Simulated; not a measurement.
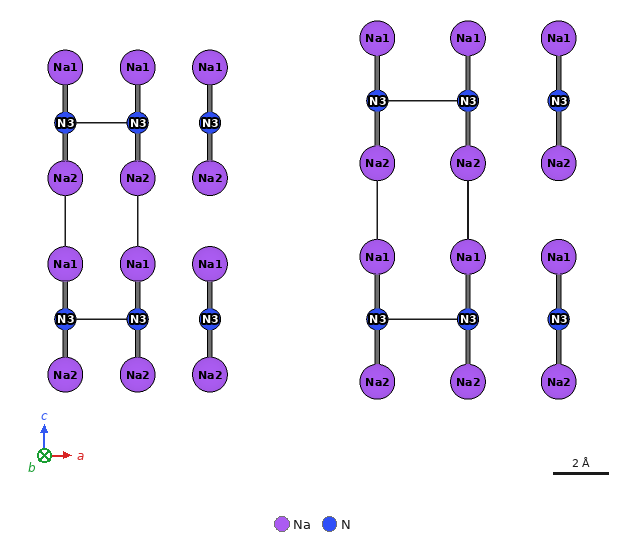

Two geometries of solid Na2N (a generated structure, set up in P6/mmm) (coarse preliminary run), drawn at one scale. One is the start of a relaxation, the other its converged end. A ball-and-stick model of the cell of the calculation, repeated 2 × 1 × 1 with one cell outlined, seen along the b axis.

Level of theory: DFT PBE, scalar-relativistic, plane waves, PAW. (plane-wave cutoff 420 eV; k-point mesh 6 × 6 × 4; occupations gaussian; smearing width 0.1 eV; collinear spin; cell and atoms relaxed; force threshold 0.04 eV/Å; at most 70 steps)

### Which geometry has the lower energy?

The right one is the relaxed one. Over 9 accepted moves (12 points after the start) the energy falls by 0.765 eV per cell of the calculation. Largest force component: 1.1 eV/Å at the start, 0.015 eV/Å at the end. The pressure goes from 9.94 to 0.20 GPa. The line search rejected the trial step at point 6 of the run. The SCF was repeated twice at an unchanged geometry on a basis and grid sized afresh for the cell, which shifted the energy by 0.113 eV per cell of the calculation at most. The largest moves relative to the cell, 0.036 Å, are those of Na1 and Na2. Na2 goes along −c. N stays in place. The volume changes by +74.8 %, with a = b 3.040 → 3.811 Å (+25.4 %), c 7.153 → 7.954 Å (+11.2 %). Near-neighbour distances that change, for instance: Na1–Na1 3.040 → 3.811 Å, Na1–Na2 3.127 → 3.406 Å, Na1–N3 2.013 → 2.274 Å. The space group stays P6/mmm (No. 191). The run may lie on a higher electronic state than the lowest, so the end point isn't shown to be the ground-state structure. The run took 47 s on 1 thread of Arm Neoverse V2, on a shared host, peak memory 0.36 GiB.
